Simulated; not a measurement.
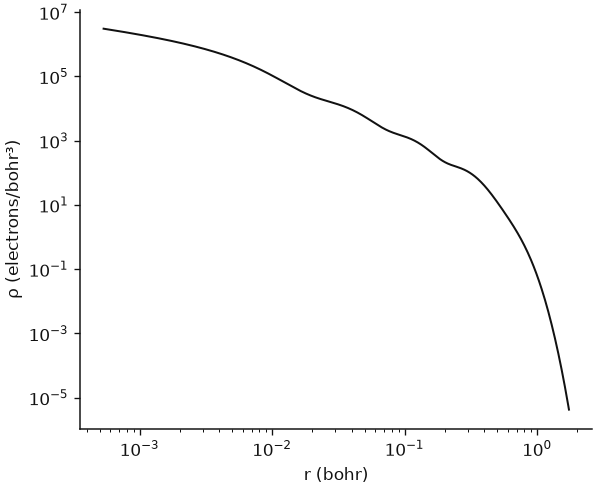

The Pu³¹⁺ ion; electrons: [Kr] 4d10 4f14 5s2 5p1 (high spin). The calculation used the in-house radial solver at this level: scalar-relativistic Kohn-Sham, PBE, spin-polarised, spherical densities, point nucleus.

The plot shows the electron density ρ(r) on a logarithmic scale.

Q: Read the plot.

Answer: The density falls from 3.1×10⁶ electrons/bohr³ at the inner end (r = 0.00053 bohr) to 0.001 at r = 1.34 bohr, a common measure of the size of an atom or ion. The steps in the slope mark the shells; the radial density has its minima at 0.017, 0.073 and 0.21 bohr.

Time and hardware: the run behind this took 0.34 s on one thread (processor not recorded).
